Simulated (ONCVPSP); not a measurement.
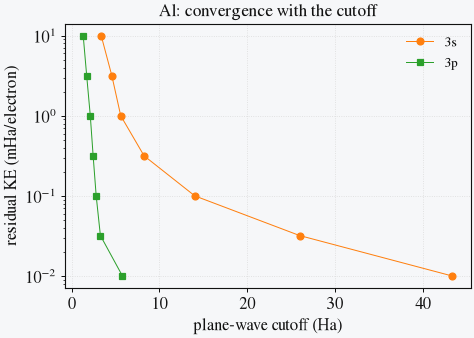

Residual kinetic energy of the pseudo-waves (the first of each channel, and further valence shells) beyond the plane-wave cutoff, as the generator prints it.

Input of ONCVPSP 4.0.1:

```
# ATOM AND REFERENCE CONFIGURATION
# atsym  z   nc   nv     iexc    psfile
  Al 13.00    3    2        4      upf
#
#   n    l    f
    1    0    2.00
    2    0    2.00
    2    1    6.00
    3    0    1.00
    3    1    2.00
#
# PSEUDOPOTENTIAL AND OPTIMIZATION
# lmax
    1
#
#   l,   rc,      ep,       ncon, nbas, qcut
    0    1.70    0.00    4    8    3.30
    1    2.70    0.00    4    8    2.50
#
# LOCAL POTENTIAL
# lloc, lpopt,  rc(5),   dvloc0
    4    5    1.40    0.00
#
# VANDERBILT-KLEINMAN-BYLANDER PROJECTORs
# l, nproj, debl
    0    2    1.80
    1    2    3.70
#
# MODEL CORE CHARGE
# icmod, fcfact, rcfact
    0    0.00    0.00
#
# LOG DERIVATIVE ANALYSIS
# epsh1, epsh2, depsh
   -2.00    5.00    0.02
#
# OUTPUT GRID
# rlmax, drl
    6.00    0.01
#
# TEST CONFIGURATIONS
# ncnf
    4
# nvcnf
#   n    l    f
    2
    3    0    2.00
    3    1    1.00
#
    2
    3    0    2.00
    3    1    0.00
#
    2
    3    0    1.00
    3    1    0.00
#
    2
    3    0    2.00
    3    1    0.50
#
```

Run as:
```bash
oncvpsp.x < Al.dat > Al.out
```

Functional and relativity: PBE, scalar-relativistic.

Read the cutoffs for an error of 1 mHa per electron.

Answer. 3s: 5.6 Ha; 3p: 2.1 Ha.

Which cutoffs does the potential need for its occupied states?

Answer. 5.6 Ha for 1 mHa and 14 Ha for 0.1 mHa per electron. The first is set by 3s.

Which wave is the hardest at 1 mHa per electron, and which settings govern it?

Answer. 3s, with rc = 1.70 bohr and qcut = 3.3 1/bohr. The optimisation minimises, but can't always remove, the kinetic energy above qcut²/2 = 5.4 Ha, and a larger rc would as a rule soften the wave at some cost in transferability.

Run time: the ONCVPSP run behind this took 5 s of wall time on one thread (processor not recorded).
